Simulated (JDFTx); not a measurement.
**Solvation calculation, with input and output: ZrO**

System: ZrO (2 atoms in the cell).
Method: Kohn-Sham DFT of a periodic cell, PBE with D3, PseudoDojo-SR-PBE-0.5-standard, no spin polarisation (JDFTx 1.7.0 (patched build)).

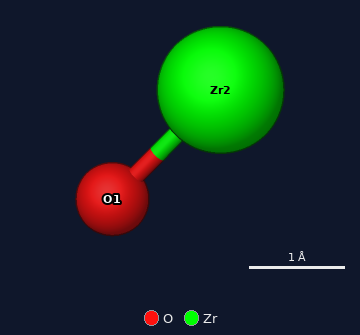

Fig. 1: The input geometry (ball-and-stick view of the molecule without its box, seen at an oblique angle; atoms are numbered from 1 in the order of the input). An atom can appear more than once, as a periodic image. Bond lengths as drawn: O–Zr 1.71 Å.

**Input**
```
include ZrO.lattice
coords-type Lattice
include ZrO.ionpos

ion-species pseudo/O.upf
ion-species pseudo/Zr.upf
elec-cutoff 42
elec-ex-corr gga-PBE
van-der-waals D3
kpoint-folding 1 1 1
elec-n-bands 15
electronic-minimize nIterations 100 energyDiffThreshold 1e-06
fluid NonlinearPCM
pcm-variant SGA13
fluid-solvent H2O
fluid-minimize nIterations 100 energyDiffThreshold 1e-7
initial-state vacuum.$VAR
core-overlap-check none
forces-output-coords Cartesian

dump-name fluid.$VAR
dump End Ecomponents EigStats BandEigs Kpoints Forces
```

**File ZrO.lattice**
```
lattice \
   17.0075351216     0.0000000000     0.0000000000 \
    0.0000000000    17.0075351216     0.0000000000 \
    0.0000000000     0.0000000000    20.7869873709
```

**File ZrO.ionpos**
```
ion O      0.5014444400     0.5023333300     0.4252909100 1
ion Zr     0.5014444400     0.5023333300     0.5808909100 1
```

Run on 1 thread of Intel Xeon @ 2.50GHz (Skylake/Cascade Lake), 64 GiB of memory available, shared host.

Run as:
```bash
jdftx -c 1 -i fluid.in -o fluid.out
```

**Log**
```
*************** JDFTx 1.7.0 (patched build) ***************

Input parsed successfully to the following command list (including defaults):
[... the input with its defaults ...]

---------- Setting up symmetries ----------

Found 16 point-group symmetries of the bravais lattice
Found 8 space-group symmetries with basis
Applied RMS atom displacement 0 bohrs to make symmetries exact.

---------- Initializing the Grid ----------
R =
[      17.0075            0            0  ]
[            0      17.0075            0  ]
[            0            0       20.787  ]
unit cell volume = 6012.77
G =
[   0.369435          0          0  ]
[          0   0.369435          0  ]
[          0          0   0.302265  ]
Minimum fftbox size, Smin = [  100  100  124  ]
Chosen fftbox size, S = [  100  100  126  ]

---------- Exchange Correlation functional ----------
Initalized PBE GGA exchange.
Initalized PBE GGA correlation.

---------- Setting up pseudopotentials ----------
Width of ionic core gaussian charges (only for fluid interactions / plotting) set to 0.274221

Reading pseudopotential file 'pseudo/O.upf':
  'O' pseudopotential, 'PBE' functional
  Generated using ONCVPSP code by D. R. Hamann
  6 valence electrons, 2 orbitals, 5 projectors, 936 radial grid points, with lMax = 2
    2S    l: 0   occupation:  2.0   eigenvalue: -0.880572
    2P    l: 1   occupation:  4.0   eigenvalue: -0.331869
  Core radius for overlap checks: 1.39 bohrs.

Reading pseudopotential file 'pseudo/Zr.upf':
  'Zr' pseudopotential, 'PBE' functional
  Generated using ONCVPSP code by D. R. Hamann
  12 valence electrons, 4 orbitals, 6 projectors, 1001 radial grid points, with lMax = 2
    4S    l: 0   occupation:  2.0   eigenvalue: -2.003021
    4P    l: 1   occupation:  6.0   eigenvalue: -1.192945
    4D    l: 2   occupation:  2.0   eigenvalue: -0.132262
    5S    l: 0   occupation:  2.0   eigenvalue: -0.163149
  Core radius for overlap checks: 1.48 bohrs.

Initialized 2 species with 2 total atoms.

Folded 1 k-points by 1x1x1 to 1 k-points.

---------- Setting up k-points, bands, fillings ----------
No reducable k-points.
Computing the number of bands and number of electrons
Calculating initial fillings.
Turning on subspace rotations due to non-scalar fillings.
nElectrons:  18.000000   nBands: 15   nStates: 1

----- Setting up reduced wavefunction bases (one per k-point) -----
average nbasis = 78153.000 , ideal nbasis = 78170.383

Initializing DFT-D3 calculator:
	Parameters set for gga-PBE functional
	s6:  1.000  s_r6:  1.217
	s8:  0.722  s_r8:  1.000
	Per-atom parameters loaded for:
	 O:  sqrtQ[a0]:  2.594  Rcov[a0]:  1.191  CN: [ 0.00 0.99 1.99 ]
	Zr:  sqrtQ[a0]:  7.434  Rcov[a0]:  2.627  CN: [ 0.00 1.94 3.91 ]

Initializing DFT-D2 calculator for fluid / solvation:
	 O:  C6:   12.14 Eh-a0^6  R0: 2.536 a0
	Zr:  C6:  427.91 Eh-a0^6  R0: 3.097 a0

---------- Setting up ewald sum ----------
Optimum gaussian width for ewald sums = 6.462936 bohr.
Real space sum over 1089 unit cells with max indices [  5  5  4  ]
Reciprocal space sum over 1573 terms with max indices [  5  5  6  ]

Computing DFT-D3 correction:
# coordination-number O 1.000
# coordination-number Zr 1.001
# diagonal-C6 O 12.81
# diagonal-C6 Zr 941.84
EvdW_6 =   -0.000146
EvdW_8 =   -0.000044

---------- Allocating electronic variables ----------
Reading eigenvalues from 'vacuum.eigenvals'.
Initializing wave functions:  reading from 'vacuum.wfns'
----- createFluidSolver() ----- (Fluid-side solver setup)
   Initializing fluid molecule 'H2O'
     Initializing site 'O'
       Electron density: proportional to exp(-r/0.36935)*erfc((r-0.51523)/0.36823) with norm 6.826
       Charge density: gaussian nuclear width 0.478731 with net site charge 0.826
       Polarizability: cuspless exponential with width 0.32 and norm 3.73
       Hard sphere radius: 2.57003 bohrs
       Positions in reference frame:
         [ +0.000000 +0.000000 +0.000000 ]
     Initializing site 'H'
       Electron density: proportional to exp(-r/0.34641)*erfc((r-0)/0.390882) with norm 0.587
       Charge density: gaussian nuclear width 0.377945 with net site charge -0.413
       Polarizability: cuspless exponential with width 0.39 and norm 3.3
       Positions in reference frame:
         [ +0.000000 -1.441945 +1.122523 ]
         [ +0.000000 +1.441945 +1.122523 ]
     Net charge: 0   dipole magnitude: 0.927204
     Initializing spherical shell mfKernel with radius 2.61727 Bohr
     deltaS corrections:
       site 'O': -7.54299
       site 'H': -6.83917

Correction to mu due to finite nuclear width = -0.00141442
   Cavity determined by nc: 0.01 and sigma: 0.6
   Electrostatic cavity expanded by Rvdw-Res: 1.19727 bohr, and cavitation/dispersion cavity by Rvdw: 2.61727 bohr.
   Weighted density cavitation model constrained by Nbulk: 0.0049383 bohr^-3, Pvap: 3.14029 kPa, Rvdw: 2.61727 bohr and sigmaBulk: 4.62e-05 Eh/bohr^2 at T: 298 K.
   Weighted density dispersion model using vdW pair potentials with atomic C6's and scale factor s6: 0.538.
   Nonlinear dielectric with epsBulk = 78.4 and epsInf = 1.77 with density Nmol = 0.0049383 of dipoles pMol = 0.92466 at T = 298 K.

Computing DFT-D3 correction:
# coordination-number O 1.000
# coordination-number Zr 1.001
# diagonal-C6 O 12.81
# diagonal-C6 Zr 941.84
EvdW_6 =   -0.000146
EvdW_8 =   -0.000044

-------- Electronic minimization -----------
	Nonlinear fluid (bulk dielectric constant: 78.4) occupying 0.941933 of unit cell
	Nonlinear solve completed after 34 iterations at
ElecMinimize: Iter:   0  Etot: -63.311961261489998  |grad|_K:  8.193e-05  alpha:  1.000e+00
	Nonlinear fluid (bulk dielectric constant: 78.4) occupying 0.943191 of unit cell
	Nonlinear solve completed after 24 iterations at
	Nonlinear fluid (bulk dielectric constant: 78.4) occupying 0.943266 of unit cell
	Nonlinear solve completed after 13 iterations at
	SubspaceRotationAdjust: set factor to 0.926
ElecMinimize: Iter:   1  Etot: -63.320315776691160  |grad|_K:  6.269e-05  alpha:  1.061e+00  linmin: -2.012e-04
	Nonlinear fluid (bulk dielectric constant: 78.4) occupying 0.944027 of unit cell
	Nonlinear solve completed after 21 iterations at
	Nonlinear fluid (bulk dielectric constant: 78.4) occupying 0.943874 of unit cell
	Nonlinear solve completed after 14 iterations at
	SubspaceRotationAdjust: set factor to 0.962
ElecMinimize: Iter:   2  Etot: -63.324189634527173  |grad|_K:  4.826e-05  alpha:  8.317e-01  linmin:  1.008e-04
	Nonlinear fluid (bulk dielectric constant: 78.4) occupying 0.944506 of unit cell
	Nonlinear solve completed after 17 iterations at
	Nonlinear fluid (bulk dielectric constant: 78.4) occupying 0.944371 of unit cell
	Nonlinear solve completed after 10 iterations at
	SubspaceRotationAdjust: set factor to 0.972
ElecMinimize: Iter:   3  Etot: -63.325954878717191  |grad|_K:  3.839e-05  alpha:  6.486e-01  linmin:  8.080e-06
	Nonlinear fluid (bulk dielectric constant: 78.4) occupying 0.944936 of unit cell
	Nonlinear solve completed after 15 iterations at
	Nonlinear fluid (bulk dielectric constant: 78.4) occupying 0.944988 of unit cell
	Nonlinear solve completed after 2 iterations at
	SubspaceRotationAdjust: set factor to 0.997
ElecMinimize: Iter:   4  Etot: -63.327179776120957  |grad|_K:  3.182e-05  alpha:  7.087e-01  linmin: -2.539e-04
	Nonlinear fluid (bulk dielectric constant: 78.4) occupying 0.945482 of unit cell
	Nonlinear solve completed after 14 iterations at
	Nonlinear fluid (bulk dielectric constant: 78.4) occupying 0.945525 of unit cell
	Nonlinear solve completed after 2 iterations at
	SubspaceRotationAdjust: set factor to 1.03
ElecMinimize: Iter:   5  Etot: -63.328100856326984  |grad|_K:  2.878e-05  alpha:  7.705e-01  linmin: -2.192e-04
	Nonlinear fluid (bulk dielectric constant: 78.4) occupying 0.945904 of unit cell
	Nonlinear solve completed after 16 iterations at
	Nonlinear fluid (bulk dielectric constant: 78.4) occupying 0.945850 of unit cell
	Nonlinear solve completed after 6 iterations at
	SubspaceRotationAdjust: set factor to 1.04
ElecMinimize: Iter:   6  Etot: -63.328745186717640  |grad|_K:  2.360e-05  alpha:  6.599e-01  linmin: -5.029e-05
	Nonlinear fluid (bulk dielectric constant: 78.4) occupying 0.946029 of unit cell
	Nonlinear solve completed after 14 iterations at
	Nonlinear fluid (bulk dielectric constant: 78.4) occupying 0.946029 of unit cell
	Nonlinear solve completed after 2 iterations at
	SubspaceRotationAdjust: set factor to 1.06
ElecMinimize: Iter:   7  Etot: -63.329177057580409  |grad|_K:  2.063e-05  alpha:  6.606e-01  linmin: -1.247e-04
	Nonlinear fluid (bulk dielectric constant: 78.4) occupying 0.946159 of unit cell
	Nonlinear solve completed after 12 iterations at
	Nonlinear fluid (bulk dielectric constant: 78.4) occupying 0.946147 of unit cell
	Nonlinear solve completed after 2 iterations at
	SubspaceRotationAdjust: set factor to 1.09
ElecMinimize: Iter:   8  Etot: -63.329478232957221  |grad|_K:  1.571e-05  alpha:  6.019e-01  linmin:  3.980e-05
	Nonlinear fluid (bulk dielectric constant: 78.4) occupying 0.946214 of unit cell
	Nonlinear solve completed after 9 iterations at
	Nonlinear fluid (bulk dielectric constant: 78.4) occupying 0.946232 of unit cell
	Nonlinear solve completed after 2 iterations at
	SubspaceRotationAdjust: set factor to 1.11
ElecMinimize: Iter:   9  Etot: -63.329698278830847  |grad|_K:  1.227e-05  alpha:  7.604e-01  linmin: -1.427e-04
	Nonlinear fluid (bulk dielectric constant: 78.4) occupying 0.946276 of unit cell
	Nonlinear solve completed after 10 iterations at
	Nonlinear fluid (bulk dielectric constant: 78.4) occupying 0.946271 of unit cell
	Nonlinear solve completed after 2 iterations at
	SubspaceRotationAdjust: set factor to 1.14
ElecMinimize: Iter:  10  Etot: -63.329816077487415  |grad|_K:  9.303e-06  alpha:  6.660e-01  linmin: -6.321e-05
	Nonlinear fluid (bulk dielectric constant: 78.4) occupying 0.946291 of unit cell
	Nonlinear solve completed after 2 iterations at
	Nonlinear fluid (bulk dielectric constant: 78.4) occupying 0.946292 of unit cell
	Nonlinear solve completed after 3 iterations at
	SubspaceRotationAdjust: set factor to 1.16
ElecMinimize: Iter:  11  Etot: -63.329887672461297  |grad|_K:  6.612e-06  alpha:  7.068e-01  linmin:  5.830e-05
	Nonlinear fluid (bulk dielectric constant: 78.4) occupying 0.946311 of unit cell
	Nonlinear solve completed after 7 iterations at
	Nonlinear fluid (bulk dielectric constant: 78.4) occupying 0.946312 of unit cell
	Nonlinear solve completed after 2 iterations at
	SubspaceRotationAdjust: set factor to 1.15
ElecMinimize: Iter:  12  Etot: -63.329926418926064  |grad|_K:  4.989e-06  alpha:  7.564e-01  linmin: -7.093e-04
	Nonlinear fluid (bulk dielectric constant: 78.4) occupying 0.946331 of unit cell
	Nonlinear solve completed after 2 iterations at
	Nonlinear fluid (bulk dielectric constant: 78.4) occupying 0.946329 of unit cell
	Nonlinear solve completed after 2 iterations at
	SubspaceRotationAdjust: set factor to 1.16
ElecMinimize: Iter:  13  Etot: -63.329945829697309  |grad|_K:  3.954e-06  alpha:  6.557e-01  linmin:  5.565e-05
	Nonlinear fluid (bulk dielectric constant: 78.4) occupying 0.946337 of unit cell
	Nonlinear solve completed after 2 iterations at
	Nonlinear fluid (bulk dielectric constant: 78.4) occupying 0.946337 of unit cell
	Nonlinear solve completed after 2 iterations at
	SubspaceRotationAdjust: set factor to 1.18
ElecMinimize: Iter:  14  Etot: -63.329956789426767  |grad|_K:  2.842e-06  alpha:  6.037e-01  linmin:  8.281e-05
	Nonlinear fluid (bulk dielectric constant: 78.4) occupying 0.946338 of unit cell
	Nonlinear solve completed after 7 iterations at
	Nonlinear fluid (bulk dielectric constant: 78.4) occupying 0.946338 of unit cell
	Nonlinear solve completed after 2 iterations at
	SubspaceRotationAdjust: set factor to 1.19
ElecMinimize: Iter:  15  Etot: -63.329961432662827  |grad|_K:  2.111e-06  alpha:  5.113e-01  linmin: -7.722e-03
	Nonlinear fluid (bulk dielectric constant: 78.4) occupying 0.946342 of unit cell
	Nonlinear solve completed after 2 iterations at
	Nonlinear fluid (bulk dielectric constant: 78.4) occupying 0.946343 of unit cell
	Nonlinear solve completed after 2 iterations at
	SubspaceRotationAdjust: set factor to 1.25
ElecMinimize: Iter:  16  Etot: -63.329964952700522  |grad|_K:  1.601e-06  alpha:  6.282e-01  linmin:  3.509e-05
	Nonlinear fluid (bulk dielectric constant: 78.4) occupying 0.946350 of unit cell
	Nonlinear solve completed after 8 iterations at
	Nonlinear fluid (bulk dielectric constant: 78.4) occupying 0.946348 of unit cell
	Nonlinear solve completed after 2 iterations at
	SubspaceRotationAdjust: set factor to 1.25
ElecMinimize: Iter:  17  Etot: -63.329966295800347  |grad|_K:  1.442e-06  alpha:  4.913e-01  linmin: -3.679e-03
	Nonlinear fluid (bulk dielectric constant: 78.4) occupying 0.946350 of unit cell
	Nonlinear solve completed after 2 iterations at
	Nonlinear fluid (bulk dielectric constant: 78.4) occupying 0.946350 of unit cell
	Nonlinear solve completed after 2 iterations at
	SubspaceRotationAdjust: set factor to 1.32
ElecMinimize: Iter:  18  Etot: -63.329967567647699  |grad|_K:  1.248e-06  alpha:  4.840e-01  linmin: -1.363e-04
	Nonlinear fluid (bulk dielectric constant: 78.4) occupying 0.946349 of unit cell
	Nonlinear solve completed after 5 iterations at
	Nonlinear fluid (bulk dielectric constant: 78.4) occupying 0.946349 of unit cell
	Nonlinear solve completed after 2 iterations at
	SubspaceRotationAdjust: set factor to 1.27
ElecMinimize: Iter:  19  Etot: -63.329968051715106  |grad|_K:  1.073e-06  alpha:  3.104e-01  linmin: -3.349e-04
	Nonlinear fluid (bulk dielectric constant: 78.4) occupying 0.946349 of unit cell
	Nonlinear solve completed after 2 iterations at
	Nonlinear fluid (bulk dielectric constant: 78.4) occupying 0.946349 of unit cell
	Nonlinear solve completed after 2 iterations at
	SubspaceRotationAdjust: set factor to 1.41
ElecMinimize: Iter:  20  Etot: -63.329968470770112  |grad|_K:  8.557e-07  alpha:  3.084e-01  linmin: -2.638e-04
ElecMinimize: Converged (|Delta Etot|<1.000000e-06 for 2 iters).
Setting wave functions to eigenvectors of Hamiltonian

Computing DFT-D3 correction:
# coordination-number O 1.000
# coordination-number Zr 1.001
# diagonal-C6 O 12.81
# diagonal-C6 Zr 941.84
EvdW_6 =   -0.000146
EvdW_8 =   -0.000044

# Ionic positions in lattice coordinates:
ion O   0.501444440000000   0.502333330000000   0.425290910000000 1
ion Zr   0.501444440000000   0.502333330000000   0.580890910000000 1

# Forces in Cartesian coordinates:
force O   0.000000000000000   0.000000000000000  -0.030456253519812 1
force Zr   0.000000000000000  -0.000000000000000   0.031408524996988 1

# Energy components:
   A_diel =       -0.0842344282882472
   Eewald =       -2.5435255601056910
       EH =       47.6201524884010965
     Eloc =     -125.9440563994904068
      Enl =        2.8713202584730055
     EvdW =       -0.0001904636720853
      Exc =      -13.9029674891907007
 Exc_core =        3.7671246325318797
       KE =       24.8864084905710392
-------------------------------------
     Etot =      -63.3299684707701118

IonicMinimize: Iter:   0  Etot: -63.329968470770112  |grad|_K:  1.786e-02
IonicMinimize: None of the convergence criteria satisfied after 0 iterations.

#--- Lowdin population analysis ---
# oxidation-state O -0.518
# oxidation-state Zr +0.703

Dumping 'fluid.eigStats' ...
	eMin: -1.992958 at state 0 ( [ +0.000000 +0.000000 +0.000000 ] spin 0 )
	HOMO: -0.097972 at state 0 ( [ +0.000000 +0.000000 +0.000000 ] spin 0 )
	mu  : -0.096029
	LUMO: -0.093541 at state 0 ( [ +0.000000 +0.000000 +0.000000 ] spin 0 )
	eMax: +0.015491 at state 0 ( [ +0.000000 +0.000000 +0.000000 ] spin 0 )
	HOMO-LUMO gap: +0.004431
	Optical gap  : +0.004431 at state 0 ( [ +0.000000 +0.000000 +0.000000 ] spin 0 )
Done!
```

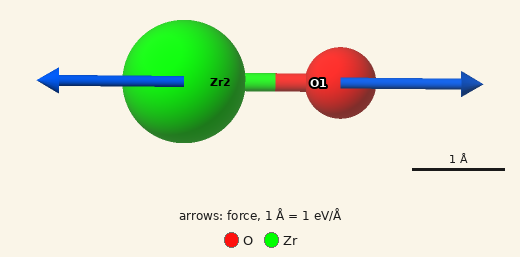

Fig. 2: Forces on the atoms as blue arrows (ball-and-stick view of the molecule without its box, seen at a tilt; atoms are numbered from 1 in the order of the input). The largest act on Zr2 (1.62 eV/Å); O1 (1.57 eV/Å). The geometry is not a stationary point of this energy.

**Summary**

```csv
quantity,value
outcome,converged
electrons treated,18
free energy,−1723.2962 eV
gap on the k-point mesh,0.12 eV
largest force (length of the vector),1.615 eV/Å
wall time,4.2 min
peak memory,0.58 GiB
```

Points of doubt noted for this run: forces on coarse density grid.
